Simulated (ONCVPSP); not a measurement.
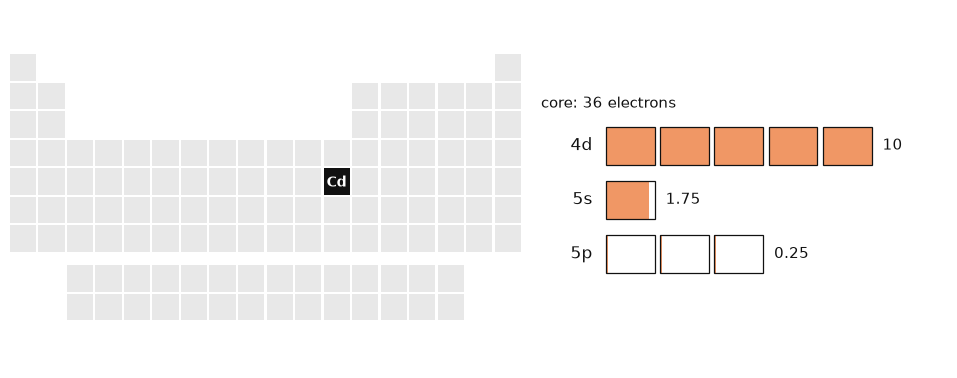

Left, the place of cadmium in the periodic table; right, the valence shells of the reference configuration: a box for each of the 2l + 1 orbitals, shaded by the share of the shell that is filled, with the electron count at the right.

# Run report: Cd, pseudopotential generation (part 1 of 2)

Cadmium (Cd, Z = 48), core [Kr], reference valence 4d10 5s1.75 5p0.25, valence charge 12. Computed at this level: ONCV potential, LDA (Perdew-Zunger), fully relativistic, made with ONCVPSP 4.0.1.

## Input
```
# ATOM AND REFERENCE CONFIGURATION
# atsym  z   nc   nv     iexc    psfile
  Cd 48.00    8    3        3      upf
#
#   n    l    f
    1    0    2.00
    2    0    2.00
    2    1    6.00
    3    0    2.00
    3    1    6.00
    3    2   10.00
    4    0    2.00
    4    1    6.00
    4    2   10.00
    5    0    1.75
    5    1    0.25
#
# PSEUDOPOTENTIAL AND OPTIMIZATION
# lmax
    2
#
#   l,   rc,      ep,       ncon, nbas, qcut
    0    2.05    0.00    5    9    3.00
    1    3.25    0.00    4    7    2.70
    2    1.65    0.00    5   10    8.90
#
# LOCAL POTENTIAL
# lloc, lpopt,  rc(5),   dvloc0
    4    5    1.55    0.00
#
# VANDERBILT-KLEINMAN-BYLANDER PROJECTORs
# l, nproj, debl
    0    2    3.50
    1    3    2.90
    2    2    2.60
#
# MODEL CORE CHARGE
# icmod, fcfact, rcfact
    3    5.50    1.45
#
# LOG DERIVATIVE ANALYSIS
# epsh1, epsh2, depsh
   -2.00    5.00    0.02
#
# OUTPUT GRID
# rlmax, drl
    6.00    0.01
#
# TEST CONFIGURATIONS
# ncnf
    4
# nvcnf
#   n    l    f
    3
    4    2   10.00
    5    0    2.00
    5    1    0.00
#
    3
    4    2   10.00
    5    0    1.00
    5    1    0.00
#
    3
    4    2   10.00
    5    0    0.00
    5    1    0.00
#
    3
    4    2    8.00
    5    0    0.00
    5    1    0.00
#
```

Run as:
```bash
oncvpspr.x < Cd.dat > Cd.out
```

## Log (extracts)
```
ONCVPSP  (Optimized Norm-Conservinng Vanderbilt PSeudopotential)
relativistic version 4.0.1

#   n    l    f        energy (Ha)
    1    0    2.00    -9.7304113D+02
    2    0    2.00    -1.4447092D+02
    2    1    6.00    -1.2751204D+02    -1.3457442D+02
    3    0    2.00    -2.6925107D+01
    3    1    6.00    -2.1692804D+01    -2.2954067D+01
    3    2   10.00    -1.4381296D+01    -1.4637882D+01
    4    0    2.00    -3.9062501D+00
    4    1    6.00    -2.4123769D+00    -2.6292677D+00
    4    2   10.00    -4.4547946D-01    -4.7133424D-01
    5    0    1.75    -2.3182266D-01
    5    1    0.25    -5.6806835D-02    -6.4242284D-02

Reference configufation results
  iterations    27
  all-electron total energy (Ha)   -5.59094595D+03

Begin loop to  construct optimized pseudo wave functions
and semi-local pseudopoentials for all angular momenta

   Wellstate for l =  0  n =  7 kap= -1
     eigenvalue =   3.2682
     asymptotic potential =   3.7682
     half-point radius =  3.4305

Calculating optimized projector #   1

 for l=   0

    Fraction of norm inside rc  0.235605
    Optimizing pswf for qcut=   3.00 a_B^-1,  ecut=   4.50 Ha
    Residual kinetic energy error=  1.20D-03 Ha

    Energy error per electron        Cutoff
         Ha          eV             Ha
         0.01000     0.27211        2.90
         0.00100     0.02721        5.03
         0.00010     0.00272       41.01
         0.00001     0.00027       53.86

Calculating optimized projector #   2

 for l=   0

    Fraction of norm inside rc  0.126273
    Optimizing pswf for qcut=   3.00 a_B^-1,  ecut=   4.50 Ha
    Residual kinetic energy error=  2.32D-01 Ha

    Energy error per electron        Cutoff
         Ha          eV             Ha
         0.01000     0.27211       18.16
         0.00100     0.02721       62.19
         0.00010     0.00272       72.45
         0.00001     0.00027       79.29

   Wellstate for l =  1  n =  8 kap= -2
     eigenvalue =   2.8432
     asymptotic potential =   3.3432
     half-point radius =  5.1559

   Wellstate for l =  1  n = 10 kap= -2
     eigenvalue =   5.7432
     asymptotic potential =   6.2432
     half-point radius =  5.2533

Calculating optimized projector #   1

 for l=   1

    Fraction of norm inside rc  0.315509
    Optimizing pswf for qcut=   2.70 a_B^-1,  ecut=   3.65 Ha
    Residual kinetic energy error=  8.55D-05 Ha

    Energy error per electron        Cutoff
         Ha          eV             Ha
         0.01000     0.27211        0.66
         0.00100     0.02721        1.31
         0.00010     0.00272        3.72
         0.00001     0.00027       11.63

Calculating optimized projector #   2

 for l=   1

    Fraction of norm inside rc  0.232227
    Optimizing pswf for qcut=   2.70 a_B^-1,  ecut=   3.65 Ha
    Residual kinetic energy error=  7.13D-02 Ha

    Energy error per electron        Cutoff
         Ha          eV             Ha
         0.01000     0.27211        8.68
         0.00100     0.02721       17.79
         0.00010     0.00272       20.34
         0.00001     0.00027       26.57

Calculating optimized projector #   3

 for l=   1

    Fraction of norm inside rc  0.163697
    Optimizing pswf for qcut=   2.70 a_B^-1,  ecut=   3.65 Ha
    Residual kinetic energy error=  1.37D+00 Ha

    Energy error per electron        Cutoff
         Ha          eV             Ha
         0.01000     0.27211       10.95
         0.00100     0.02721       19.46
         0.00010     0.00272       24.71
         0.00001     0.00027       27.10

   Wellstate for l =  1  n =  8 kap=  1
     eigenvalue =   2.8358

   Wellstate for l =  1  n = 10 kap=  1
     eigenvalue =   5.7218

Calculating optimized projector #   1

 for l=   1

    Fraction of norm inside rc  0.357355
    Optimizing pswf for qcut=   2.70 a_B^-1,  ecut=   3.65 Ha
    Residual kinetic energy error=  8.32D-05 Ha

    Energy error per electron        Cutoff
         Ha          eV             Ha
         0.01000     0.27211        0.74
         0.00100     0.02721        1.43
         0.00010     0.00272        3.65
         0.00001     0.00027       11.75

Calculating optimized projector #   2

 for l=   1

    Fraction of norm inside rc  0.235456
    Optimizing pswf for qcut=   2.70 a_B^-1,  ecut=   3.65 Ha
    Residual kinetic energy error=  6.37D-02 Ha

    Energy error per electron        Cutoff
         Ha          eV             Ha
         0.01000     0.27211        8.36
         0.00100     0.02721       17.59
         0.00010     0.00272       20.26
         0.00001     0.00027       26.42

Calculating optimized projector #   3

 for l=   1

    Fraction of norm inside rc  0.168185
    Optimizing pswf for qcut=   2.70 a_B^-1,  ecut=   3.65 Ha
    Residual kinetic energy error=  1.42D+00 Ha

    Energy error per electron        Cutoff
         Ha          eV             Ha
         0.01000     0.27211       10.93
         0.00100     0.02721       20.13
         0.00010     0.00272       25.01
         0.00001     0.00027       27.51

   Wellstate for l =  2  n =  6 kap= -3
     eigenvalue =   2.1545
     asymptotic potential =   2.6545
     half-point radius =  3.5982

Calculating optimized projector #   1

 for l=   2

    Fraction of norm inside rc  0.777110
    Optimizing pswf for qcut=   8.91 a_B^-1,  ecut=  39.67 Ha
    Residual kinetic energy error=  1.09D-05 Ha

    Energy error per electron        Cutoff
         Ha          eV             Ha
         0.01000     0.27211       25.03
         0.00100     0.02721       30.99
         0.00010     0.00272       35.54
         0.00001     0.00027       40.26

Calculating optimized projector #   2

 for l=   2

    Fraction of norm inside rc  0.093846
    Optimizing pswf for qcut=   8.91 a_B^-1,  ecut=  39.67 Ha
    Residual kinetic energy error=  2.02D-05 Ha

    Energy error per electron        Cutoff
         Ha          eV             Ha
         0.01000     0.27211       24.10
         0.00100     0.02721       30.95
         0.00010     0.00272       36.40
         0.00001     0.00027       44.49

   Wellstate for l =  2  n =  6 kap=  2
     eigenvalue =   2.1287

Calculating optimized projector #   1

 for l=   2

    Fraction of norm inside rc  0.788401
    Optimizing pswf for qcut=   8.91 a_B^-1,  ecut=  39.67 Ha
    Residual kinetic energy error=  1.24D-05 Ha

    Energy error per electron        Cutoff
         Ha          eV             Ha
         0.01000     0.27211       25.31
         0.00100     0.02721       31.25
         0.00010     0.00272       35.76
         0.00001     0.00027       40.53

Calculating optimized projector #   2

 for l=   2

    Fraction of norm inside rc  0.094741
    Optimizing pswf for qcut=   8.91 a_B^-1,  ecut=  39.67 Ha
    Residual kinetic energy error=  2.27D-05 Ha

    Energy error per electron        Cutoff
         Ha          eV             Ha
         0.01000     0.27211       24.37
         0.00100     0.02721       31.20
         0.00010     0.00272       36.62
         0.00001     0.00027       46.81

Construct Vanderbilt / Kleinmman-Bylander projectors

B matrix Hermiticity error, ll=  0  kap= -1
   1   2   -2.0745D-04

  Orthonormal projector coefficients  8.9928E+00  1.5294E+00

B matrix Hermiticity error, ll=  1  kap= -2
   1   2    4.7092D-05
   1   3    1.3201D-04
   2   3   -1.3608D-04

  Orthonormal projector coefficients  5.9511E+00  2.6060E+00  5.3706E-01

B matrix Hermiticity error, ll=  1  kap=  1
   1   2    5.0541D-05
   1   3    1.4462D-04
   2   3   -1.3863D-04

  Orthonormal projector coefficients  5.8572E+00  2.4926E+00  5.2716E-01

B matrix Hermiticity error, ll=  2  kap= -3
   1   2   -2.9987D-04

  Orthonormal projector coefficients -3.7110E+00 -9.3005E-01

B matrix Hermiticity error, ll=  2  kap=  2
   1   2   -3.0593D-04

  Orthonormal projector coefficients -3.8364E+00 -9.7042E-01

 Orthonormal scalar projector coefficients, l =  1
  5.9189E+00  2.5677E+00  5.3377E-01  1.3228E-03  6.7366E-05  2.7132E-05

 Orthonormal spin-orbit projector coefficients, l =  1
  1.2637E-01  1.0883E-01 -9.4798E-02  1.1842E-02 -5.4805E-03 -1.8545E-03

 Orthonormal scalar projector coefficients, l =  2
 -3.7611E+00 -9.4623E-01 -3.7352E-06 -3.9908E-07

 Orthonormal spin-orbit projector coefficients, l =  2
  5.1889E-02  1.4603E-02 -1.7452E-04 -1.7829E-05

Model core correction analysis
  based on d2Exc/dn_idn_j

d2excae - all-electron derivatives

   -1.578818D-02   -5.649114D-03   -2.349259D-03
   -5.648633D-03   -2.117042D-02   -1.793280D-02
   -2.348809D-03   -1.791412D-02   -2.808584D-02

d2excps - pseudofunction derivatives with no core correction

   -3.105906D-02   -8.193341D-03   -3.260930D-03
   -8.192069D-03   -2.589180D-02   -2.115546D-02
   -3.260082D-03   -2.111694D-02   -3.343048D-02

rms 2nd derivative error    5.956358E-03

rmatch, rhocmatch    1.0075    9.2226

Teter function model core charge with specified parameters

d2excps - pseudofunction derivatives with core correction

   -1.934567D-02   -7.263696D-03   -2.984232D-03
   -7.263028D-03   -2.559078D-02   -2.106529D-02
   -2.983957D-03   -2.102695D-02   -3.340206D-02

rms 2nd derivative error    3.090835E-03

Pseudoatom total energy  -47.056110

Diagnostic tests using Vanderbilt-Kleinman-Bylander pseudopotentials
  relativistic with J = L +/- 1/2 projectors

   l  kap   rcore       rmatch      e in        delta e    norm test   slope test

   0  -1   2.0531159   2.1154530  -0.2318227  -0.0000005   1.0000092   0.9999999
   0  -1   2.0531159   2.1154530   3.2681773   0.0000242   1.0001812   1.0001812

   1  -2   3.2543030   3.3531107  -0.0568068  -0.0000002   0.9999994   1.0000353
   1   1   3.2543030   3.3531107  -0.0642423   0.0000002   0.9999999   0.9999950
   1  -2   3.2543030   3.3531107   2.8431932   0.0000037   1.0001172   1.0001172
   1   1   3.2543030   3.3531107   2.8218483   0.0000024   1.0001156   1.0001156
   1  -2   3.2543030   3.3531107   5.7431932   0.0000811   1.0001504   1.0001504
   1   1   3.2543030   3.3531107   5.7234490   0.0000719   1.0001374   1.0001374

   2  -3   1.6553360   1.7055956  -0.4454795  -0.0000082   1.0001205   1.0001426
   2   2   1.6553360   1.7055956  -0.4713342  -0.0000008   1.0001310   1.0001233
   2  -3   1.6553360   1.7055956   2.1545205   0.0000428   1.0002513   1.0002513
   2   2   1.6553360   1.7055956   2.1480475   0.0000491   1.0002473   1.0002473

Diagnostic tests using Vanderbilt-Kleinman-Bylander pseudopotentials
  relativistic with scalar and spin-orbit non-local projectors

   l  kap   rcore       rmatch      e in        delta e    norm test   slope test

   0  -1   2.0531159   2.1154530  -0.2318227  -0.0000005   1.0000092   0.9999999
   0  -1   2.0531159   2.1154530   3.2681773   0.0000242   1.0001812   1.0001812

   1  -2   3.2543030   3.3531107  -0.0568068  -0.0000109   0.9999531   0.9964834
   1   1   3.2543030   3.3531107  -0.0642423  -0.0000117   0.9999610   0.9988966
   1  -2   3.2543030   3.3531107   2.8431932  -0.0000189   1.0001211   1.0001211
   1   1   3.2543030   3.3531107   2.8218483  -0.0000216   1.0001216   1.0001215
   1  -2   3.2543030   3.3531107   5.7431932  -0.0000447   0.9999668   0.9999668
   1   1   3.2543030   3.3531107   5.7234490  -0.0000565   1.0000121   1.0000121

   2  -3   1.6553360   1.7055956  -0.4454795  -0.0000076   1.0001205   1.0001435
   2   2   1.6553360   1.7055956  -0.4713342  -0.0000001   1.0001310   1.0001241
   2  -3   1.6553360   1.7055956   2.1545205   0.0000428   1.0002512   1.0002512
   2   2   1.6553360   1.7055956   2.1480475   0.0000492   1.0002472   1.0002472

Ghost test for J = L + 1/2

 Testing for bound ghosts
   n   l    E NL Schr. Eq   E Basis Diag.   E Cutoff

   1   0       -0.231823       -0.222865     82.17

   2   1       -0.056807       -0.052875     28.43

   3   2       -0.445488       -0.444721    202.46

 Testing for highly-localized positive-energy ghosts
       l    <radius>/rc     E Basis Diag.   E Cutoff

       0        0.414087        1.438815     82.17  WARNING - GHOST(+)

       1        0.474678        6.029033     28.43  WARNING - GHOST(+)

Ghost test for J = L - 1/2

 Testing for bound ghosts
   n   l    E NL Schr. Eq   E Basis Diag.   E Cutoff

   1   0       -0.231823       -0.222865     82.17

   2   1       -0.064242       -0.061152     28.43

   3   2       -0.471335       -0.470690    202.46

 Testing for highly-localized positive-energy ghosts
       l    <radius>/rc     E Basis Diag.   E Cutoff

       0        0.414087        1.438815     82.17  WARNING - GHOST(+)

       1        0.512336        6.198288     28.43  WARNING - GHOST(+)

Test configuration 0

   n   l kap    f        eae           eps        diff
   1   0  -1  2.0000 -973.04112770
   2   0  -1  2.0000 -144.47092278
   2   1  -2  4.0000 -127.51204384
   2   1   1  2.0000 -134.57442097
   3   0  -1  2.0000  -26.92510729
   3   1  -2  4.0000  -21.69280382
   3   1   1  2.0000  -22.95406725
   3   2  -3  6.0000  -14.38129649
   3   2   2  4.0000  -14.63788207
   4   0  -1  2.0000   -3.90625010
   4   1  -2  4.0000   -2.41237693
   4   1   1  2.0000   -2.62926773
   4   2  -3  6.0000   -0.44547946   -0.44548769   -8.23E-06
   4   2   2  4.0000   -0.47133424   -0.47133501   -7.75E-07
   5   0  -1  1.7500   -0.23182266   -0.23182313   -4.70E-07
   5   1  -2  0.1667   -0.05680684   -0.05680701   -1.72E-07
   5   1   1  0.0833   -0.06424228   -0.06424207    2.17E-07

    Total energies and differences
      AE_ref= -5.59094595E+03  AE_tst= -5.59094595E+03  dif=  0.00E+00
      PS_ref= -4.70561103E+01  PS_tst= -4.70561103E+01  dif= -4.97E-14
      PSP excitation error=  4.97E-14

Test configuration 1
```

(Continued in part 2.) Outcome of the run: generated, with a spurious state above the valence levels.

Time and hardware: the ONCVPSP run behind this took 6.7 s (wall time) on one thread (processor not recorded).
